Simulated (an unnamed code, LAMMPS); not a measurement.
# Settings and their price: amorphous Si (60 atoms)

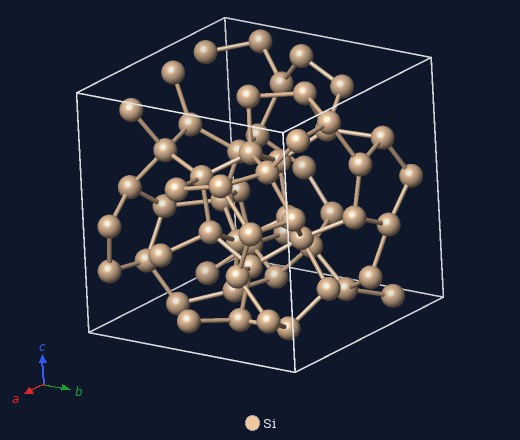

The cell (silicon light orange).

Density of this cell: 2.24 g/cm³. The cell holds 60 atoms: 60 Si. Cell: a = 10.763 Å, b = 10.763 Å, c = 10.763 Å, α = 90.0°, β = 90.0°, γ = 90.0°. 60 atoms (60 Si) placed at random at 2.24 g/cm³, melted at 2500 K for 10 ps at fixed volume with the EDIP (Justo, Bazant, Kaxiras, Bulatov and Yip, Phys. Rev. B 58, 2539 (1998)). Quenched from 2500 K to 300 K at 5 K/ps and fixed volume, held 5 ps.

Geometry: as built.

Reference run: Kohn-Sham DFT, PBE, PAW (set soft_2), plane waves (unnamed code), cutoff 420 eV, Γ point, fermi-dirac smearing of 0.025 eV.

```
r.m.s. force component                           : 0.5508 eV/Å
pressure                                         : 0.338 GPa
gap (highest filled to lowest empty level) : 0.0218 eV
SCF cycles                                       : 11
time                                             : 7.9 s on 4 threads of Intel Xeon Platinum 8375C at 2.90GHz (Ice Lake), shared host
```

In doubt: the hybrid run may have settled on a false gap or state (in some of the runs), so the values of those runs are not to be relied on; a hybrid run on one k-point (in some of the runs), which bears on gaps, levels and energies.

Q: Estimate how much each variant changes the results, and its time and memory.
- functional HSE06
- functional r2SCAN (500 eV)
- functional LDA
- functional HSE06, support functions
- functional PBE0
- functional PBEsol
- functional B3LYP
- scf.initial_density.chi_scale = 0.3

Each row is set against the plane-wave reference (Kohn-Sham DFT, PBE, PAW (set soft_2), plane waves; r.m.s. force component 0.551 eV/Å). Energies are set beside the reference only for runs with its functional, potentials and electron count. Times are for 4 threads of Intel Xeon Platinum 8375C at 2.90GHz (Ice Lake), shared host. The reference's time includes grids, which some other runs skip.

| run | Δ force, r.m.s. (meV/Å) | share of r.m.s. force (%) | Δ energy (meV/atom) | Δ pressure (GPa) | cycles | time | host memory (GiB) |
| --- | --- | --- | --- | --- | --- | --- | --- |
| reference | - | - | - | - | 11 | 7.9 s | 1.1 |
| functional HSE06 | 122 | 22.1 | - | -1.62 | 47 | 6.5 min | 2.3 |
| functional r2SCAN (500 eV) | 81.0 | 14.7 | - | -1.14 | 10 | 26 s | 2.9 |
| functional LDA | 36.8 | 6.68 | - | -3.15 | 9 | 7.1 s | 0.99 |
| functional HSE06, support functions | 122 | 22.1 | - | -1.63 | 14 | 4.6 min | 5.7 |
| functional PBE0 | 111 | 20.2 | - | -1.83 | 42 | 12 min | 3.2 |
| functional PBEsol | 22.3 | 4.05 | - | -1.78 | 9 | 8.6 s | 1.1 |
| functional B3LYP | 154 | 28.0 | - | 1.11 | 55 | 16 min | 3.3 |
| scf.initial_density.chi_scale = 0.3 | 0.013 | 0.0024 | 0 | 0 | 13 | 5.5 s | 1.1 |

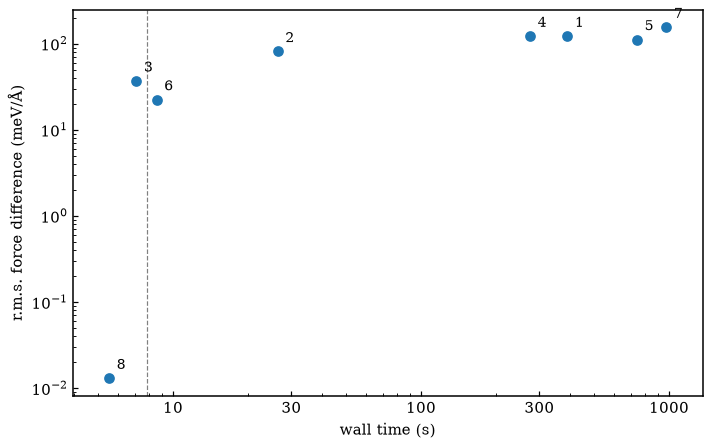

Force difference from the reference against wall time; the dashed line marks the reference's time. Points: 1 functional HSE06; 2 functional r2SCAN (500 eV); 3 functional LDA; 4 functional HSE06, support functions; 5 functional PBE0; 6 functional PBEsol; 7 functional B3LYP; 8 scf.initial_density.chi_scale = 0.3.

Among the changes of functional, dispersion, potentials or spin set against this reference that can be judged, functional r2SCAN (500 eV) moves the forces most, by 81 meV/Å r.m.s. (15 %). Left aside, for changing more than the model or being in doubt: functional HSE06 (122 meV/Å), functional HSE06, support functions (122 meV/Å), functional PBE0 (111 meV/Å) and functional B3LYP (154 meV/Å). The setting scf.initial_density.chi_scale = 0.3 changes forces by 0.013 meV/Å r.m.s. 

[Logs are printed without paths, hosts, clocks, repeated set-up lines and the standing remarks that a program may print on its own settings, such as how far it seeks lower states.]

[Hosts, paths, dates, database ids (printed as entryN), source tags and the programs' standing remarks are cut or masked in the printed files.]
